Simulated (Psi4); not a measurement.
**C2H (SMILES [C]#C): levels of theory compared**

Aim: a comparison of 3 runs (UHF/def2-SVP, UX3LYP/6-311G(2df,2pd), U-revTPSS-D4/aug-cc-pVTZ) of C2H. 

Program for the calculation: Psi4 1.11.

### 1 Starting point

The species is C2H (3 atoms), meant as a doublet with charge 0. As SMILES, `[C]#C`. The shape is that of a PBE0-D4/def2-TZVP optimisation.

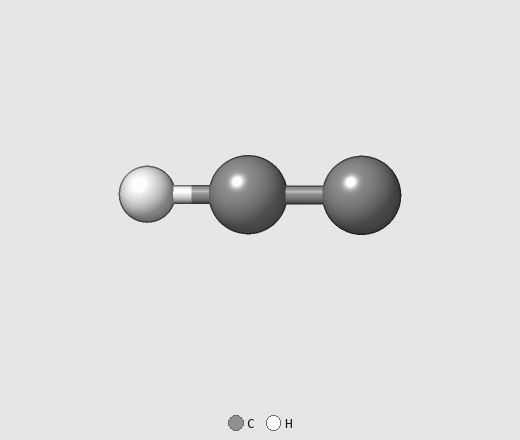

Viewed from a chosen angle; carbon grey, hydrogen white.

### 2 The energy at UHF/def2-SVP (run 1)

File input.json:

```json
{
 "schema_name": "qcschema_input",
 "schema_version": 1,
 "molecule": {
  "schema_name": "qcschema_molecule",
  "schema_version": 2,
  "symbols": ["C", "C", "H"],
  "geometry": [1.16274848, 1.65502214, 0.82259778, -0.04516445, -0.06425069, -0.03099151, -1.11758403, -1.59077145, -0.7914173],
  "molecular_charge": 0,
  "molecular_multiplicity": 2,
  "fix_symmetry": "c1"
 },
 "driver": "energy",
 "model": {
  "method": "scf",
  "basis": "def2-SVP"
 },
 "keywords": {
  "reference": "uhf",
  "puream": true,
  "e_convergence": 1e-09,
  "d_convergence": 1e-08,
  "scf_type": "pk",
  "maxiter": 200,
  "scf_properties": ["MAYER_INDICES", "LOWDIN_CHARGES", "DIPOLE"]
 }
}
```

Command:

```console
$ psi4 --qcschema input.json -n 1 --memory 1600MB
```

stdout:

```text
[...]
  Running in c1 symmetry.
[...]
  Nuclear repulsion =   20.252714699766329
[...]
  Multiplicity = 2
[...]
  Nalpha       = 7
  Nbeta        = 6
[...]
    Number of basis functions: 33
[...]
   @UHF iter   1:   -76.03793022586926   -8.23742e-01   7.88354e-03 DIIS/ADIIS
[...]
   @UHF iter  17:   -76.09255713233125   -4.20641e-12   2.56172e-09 DIIS
[...]
   @S^2 Observed:                1.121405964E+00
[...]
    Orbital Energies [Eh]
    ---------------------
    Alpha Occupied:
       1A    -11.300743     2A    -11.242015     3A     -1.045437
       4A     -0.731772     5A     -0.608087     6A     -0.453555
       7A     -0.453555
    Alpha Virtual:
       8A      0.192086     9A      0.192086    10A      0.213660
      11A      0.432447    12A      0.515787    13A      0.547514
      14A      0.650856    15A      0.650856    16A      0.827622
      17A      0.827623    18A      0.843675    19A      1.173816
      20A      1.307825    21A      1.530751    22A      1.530755
      23A      1.777724    24A      1.777724    25A      2.074562
[...]
  @UHF Final Energy:   -76.09255713233125
   => Energetics <=
    Nuclear Repulsion Energy =             20.2527146997663294
    One-Electron Energy =                -141.7588610943709284
    Two-Electron Energy =                  45.4135892622733550
    Total Energy =                        -76.0925571323312511
  UHF NO Occupations:
  HONO-2 :    5  A 1.9042796
  HONO-1 :    6  A 1.9042794
[...]
 Multipole Moments:
 ------------------------------------------------------------------------------------
     Multipole            Electronic (a.u.)      Nuclear  (a.u.)        Total (a.u.)
 ------------------------------------------------------------------------------------
 L = 1.  Multiply by 2.5417464519 to convert [e a0] to [Debye]
 Dipole X            :         -1.1326575            1.3883087            0.2556512
 Dipole Y            :         -0.4610390            0.5653768            0.1043378
 Dipole Z            :         -0.0000000           -0.0000000           -0.0000000
 Magnitude           :                                                    0.2761230
[...]
```

The result, in JSON:

```text
{
 "driver": "energy",
 "model": {
  "method": "scf",
  "basis": "def2-SVP"
 },
 "success": true,
 "return_result": -76.09255713233125,
 "properties": {
  "calcinfo_nbasis": 33,
  "calcinfo_nmo": 33,
  "calcinfo_nalpha": 7,
  "calcinfo_nbeta": 6,
  "calcinfo_natom": 3,
  "nuclear_repulsion_energy": 20.25271469976633,
  "return_energy": -76.09255713233125,
  "scf_one_electron_energy": -141.75886109437093,
  "scf_two_electron_energy": 45.413589262273355,
  "scf_dipole_moment": [0.25565120425266885, 0.10433775782271115, -1.283012563657725e-13],
  "scf_total_energy": -76.09255713233125,
  "scf_iterations": 17
 }
}
```

It took 1.8 s on 1 thread of Intel Xeon Platinum 8275CL at 3.00GHz (Skylake/Cascade Lake), shared host; peak memory 0.2 GiB.

### 3 Energy and one-electron properties at UX3LYP/6-311G(2df,2pd) (Cholesky decomposition) (run 2)

File c2h.json:

```json
{
 "schema_name": "qcschema_input",
 "schema_version": 1,
 "molecule": {
  "schema_name": "qcschema_molecule",
  "schema_version": 2,
  "symbols": ["C", "C", "H"],
  "geometry": [1.16274848, 1.65502214, 0.82259778, -0.04516445, -0.06425069, -0.03099151, -1.11758403, -1.59077145, -0.7914173],
  "molecular_charge": 0,
  "molecular_multiplicity": 2,
  "fix_symmetry": "c1",
  "fix_com": true,
  "fix_orientation": true
 },
 "driver": "energy",
 "model": {
  "method": "x3lyp",
  "basis": "6-311G(2df,2pd)"
 },
 "keywords": {
  "reference": "uks",
  "scf_type": "cd",
  "print": 2,
  "scf_properties": ["WIBERG_LOWDIN_INDICES", "LOWDIN_CHARGES", "DIPOLE", "ESP_AT_NUCLEI", "QUADRUPOLE"]
 }
}
```

Command:

```console
$ psi4 --qcschema c2h.json -n 1 --memory 1600MB
```

stdout:

```text
[...]
  Running in c1 symmetry.
[...]
  Nuclear repulsion =   20.252714699766326
[...]
  Multiplicity = 2
[...]
  Nalpha       = 7
  Nbeta        = 6
[...]
   @UKS iter   1:   -76.42055168076635   -3.78086e-01   8.18558e-03 ADIIS/DIIS
[...]
   @UKS iter   9:   -76.59643053704207   -6.53981e-09   2.37086e-07 DIIS
[...]
   @S^2 Observed:                7.724613372E-01
[...]
    Orbital Energies [Eh]
    ---------------------
    Alpha Occupied:
       1A    -10.257079     2A    -10.215085     3A     -0.781466
       4A     -0.560381     5A     -0.406619     6A     -0.318833
       7A     -0.318832
    Alpha Virtual:
       8A      0.024638     9A      0.024639    10A      0.065908
      11A      0.222496    12A      0.285545    13A      0.374202
      14A      0.374207    15A      0.455975    16A      0.475465
      17A      0.475474    18A      0.507935    19A      0.582057
      20A      0.582061    21A      0.665715    22A      0.665716
      23A      0.765652    24A      0.789725    25A      0.880931
[...]
  @UKS Final Energy:   -76.59643053704207
   => Energetics <=
    Nuclear Repulsion Energy =             20.2527146997663259
    One-Electron Energy =                -142.1797650272325768
    Two-Electron Energy =                  54.0780007482843530
    DFT Exchange-Correlation Energy =      -8.7473809578601820
    Empirical Dispersion Energy =           0.0000000000000000
    VV10 Nonlocal Energy =                  0.0000000000000000
    Total Energy =                        -76.5964305370420817
[...]
 Multipole Moments:
 ------------------------------------------------------------------------------------
     Multipole            Electronic (a.u.)      Nuclear  (a.u.)        Total (a.u.)
 ------------------------------------------------------------------------------------
 L = 1.  Multiply by 2.5417464519 to convert [e a0] to [Debye]
 Dipole X            :         -5.7500020            5.5879202           -0.1620818
 Dipole Y            :         -8.1845978            7.9538573           -0.2307406
 Dipole Z            :         -4.0727421            3.9582203           -0.1145218
 Magnitude           :                                                    0.3043468
 L = 2.  Multiply by 1.3450342976 to convert [e a0^2] to [Debye ang]
 Quadrupole XX       :        -17.9747779            9.3731372           -8.6016407
 Quadrupole XY       :        -12.1905617           13.3414787            1.1509170
[...]
```

The result, in JSON:

```text
{
 "driver": "energy",
 "model": {
  "method": "x3lyp",
  "basis": "6-311G(2df,2pd)"
 },
 "success": true,
 "return_result": -76.59643053704207,
 "properties": {
  "calcinfo_nbasis": 74,
  "calcinfo_nmo": 74,
  "calcinfo_nalpha": 7,
  "calcinfo_nbeta": 6,
  "calcinfo_natom": 3,
  "nuclear_repulsion_energy": 20.252714699766326,
  "return_energy": -76.59643053704207,
  "scf_one_electron_energy": -142.17976502723258,
  "scf_two_electron_energy": 54.07800074828435,
  "scf_xc_energy": -8.747380957860182,
  "scf_dipole_moment": [-0.1620818157742896, -0.23074056637510942, -0.11452182062337002],
  "scf_total_energy": -76.59643053704207,
  "scf_iterations": 9
 }
}
```

Run time: 6 s. Hardware: 1 thread of Intel Xeon Platinum 8275CL at 3.00GHz (Skylake/Cascade Lake), shared host; peak memory 0.35 GiB.

Atomic charges (e):

```
atom  Löwdin
  C1  +0.081
  C2  +0.036
  H3  -0.117
```

### 4 The charge distribution at U-revTPSS-D4/aug-cc-pVTZ (density fitting) (run 3)

c2h.json: that of step 3 with these lines changed.

```diff
@@ -16,4 +16,4 @@
  "model": {
-  "method": "x3lyp",
-  "basis": "6-311G(2df,2pd)"
+  "method": "revtpss-d4",
+  "basis": "aug-cc-pVTZ"
  },
@@ -21,5 +21,4 @@
   "reference": "uks",
-  "scf_type": "cd",
-  "print": 2,
-  "scf_properties": ["WIBERG_LOWDIN_INDICES", "LOWDIN_CHARGES", "DIPOLE", "ESP_AT_NUCLEI", "QUADRUPOLE"]
+  "scf_type": "mem_df",
+  "scf_properties": ["WIBERG_LOWDIN_INDICES", "MBIS_CHARGES", "MULLIKEN_CHARGES", "ESP_AT_NUCLEI", "MAYER_INDICES"]
  }
```

Command:

```console
$ psi4 --qcschema c2h.json -n 1 --memory 1600MB
```

stdout:

```text
[...]
  Running in c1 symmetry.
[...]
  Nuclear repulsion =   20.252714699766326
[...]
  Multiplicity = 2
[...]
  Nalpha       = 7
  Nbeta        = 6
[...]
    Number of basis functions: 115
[...]
   @DF-UKS iter   1:   -76.37164079468383   -2.78852e-01   6.31905e-03 DIIS/ADIIS
[...]
   @DF-UKS iter  10:   -76.62949421151318   -3.91946e-08   3.64367e-07 DIIS
[...]
   @S^2 Observed:                7.759510891E-01
[...]
    Orbital Energies [Eh]
    ---------------------
    Alpha Occupied:
       1A    -10.077380     2A    -10.036451     3A     -0.722165
       4A     -0.519197     5A     -0.364825     6A     -0.284780
       7A     -0.284780
    Alpha Virtual:
       8A     -0.014289     9A     -0.014288    10A      0.001438
      11A      0.020803    12A      0.048504    13A      0.048504
      14A      0.062677    15A      0.092483    16A      0.092483
      17A      0.095571    18A      0.141326    19A      0.169347
      20A      0.200125    21A      0.200125    22A      0.228916
      23A      0.228917    24A      0.243077    25A      0.297852
[...]
  @DF-UKS Final Energy:   -76.62949421151318
   => Energetics <=
    Nuclear Repulsion Energy =             20.2527146997663259
    One-Electron Energy =                -142.1057279125811874
    Two-Electron Energy =                  56.3085752676987852
    DFT Exchange-Correlation Energy =     -11.0842083550770862
    Empirical Dispersion Energy =          -0.0008479113200245
    VV10 Nonlocal Energy =                  0.0000000000000000
    Total Energy =                        -76.6294942115131761
[...]
 Multipole Moments:
 ------------------------------------------------------------------------------------
     Multipole            Electronic (a.u.)      Nuclear  (a.u.)        Total (a.u.)
 ------------------------------------------------------------------------------------
 L = 1.  Multiply by 2.5417464519 to convert [e a0] to [Debye]
 Dipole X            :         -5.7550368            5.5879202           -0.1671166
 Dipole Y            :         -8.1917153            7.9538573           -0.2378580
 Dipole Z            :         -4.0761614            3.9582203           -0.1179410
 Magnitude           :                                                    0.3137109
[...]
  Mulliken Charges: (a.u.)
   Center  Symbol    Alpha    Beta     Spin     Total
       1     C     3.65769  2.49991  1.15778 -0.15761
       2     C     3.01441  3.19975 -0.18534 -0.21417
       3     H     0.32789  0.30033  0.02756  0.37177
   Total alpha =  7.00000, Total beta =  6.00000, Total charge =  0.00000
[...]
```

The result, in JSON:

```text
{
 "driver": "energy",
 "model": {
  "method": "revtpss-d4",
  "basis": "aug-cc-pVTZ"
 },
 "success": true,
 "return_result": -76.62949421151318,
 "properties": {
  "calcinfo_nbasis": 115,
  "calcinfo_nmo": 115,
  "calcinfo_nalpha": 7,
  "calcinfo_nbeta": 6,
  "calcinfo_natom": 3,
  "nuclear_repulsion_energy": 20.252714699766326,
  "return_energy": -76.62949421151318,
  "scf_one_electron_energy": -142.1057279125812,
  "scf_two_electron_energy": 56.308575267698785,
  "scf_xc_energy": -11.084208355077086,
  "scf_dispersion_correction_energy": -0.0008479113200245132,
  "scf_dipole_moment": [-0.16711663746768934, -0.2378580294211492, -0.11794103872030792],
  "scf_total_energy": -76.62949421151318,
  "scf_iterations": 10
 }
}
```

It took 17 s on 1 thread of Intel Xeon Platinum 8275CL at 3.00GHz (Skylake/Cascade Lake), shared host; peak memory 0.79 GiB.

Atomic charges (e):

```csv
atom,MBIS,Mulliken
C1,+0.072,-0.158
C2,-0.348,-0.214
H3,+0.276,+0.372
```

### 5 Overview of the runs

| run | level | task | integrals | integral approximation | partner | energy (Eh) | dipole moment (D) | HOMO energy (eV) | LUMO energy (eV) | wall time |
| --- | --- | --- | --- | --- | --- | --- | --- | --- | --- | --- |
| 1 | UHF/def2-SVP | energy | pk | none | base | -76.092557 | 0.70 | -11.66 | 1.16 | 1.8 s |
| 2 | UX3LYP/6-311G(2df,2pd) (Cholesky decomposition) | properties | cd | Cholesky | base | -76.596431 | 0.77 | -8.31 | -5.19 | 6 s |
| 3 | U-revTPSS-D4/aug-cc-pVTZ (density fitting) | properties | mem_df | program's default | gas phase | -76.629494 | 0.80 | -7.38 | -6.12 | 17 s |

### 6 Outcome

| quantity | value |
| --- | --- |
| run 3: total energy | -76.62949 Eh |
| run 3: dipole moment | 0.80 D |
| run 3: HOMO energy (highest over α and β) | -7.38 eV |
| run 3: LUMO energy (lowest over α and β) | -6.12 eV |
| run 3: dispersion energy | -2.23 kJ/mol |
| run 3: ⟨S²⟩ | 0.776 |

In words: The dipole moment runs from 0.70 D (UHF/def2-SVP) to 0.80 D (U-revTPSS-D4/aug-cc-pVTZ). The two ends differ in method and basis. Totals of different functionals can't be ranked against each other. Spin contamination of the reference: run 1 ⟨S²⟩ = 1.12. All runs together took 25 s, the longest 17 s.
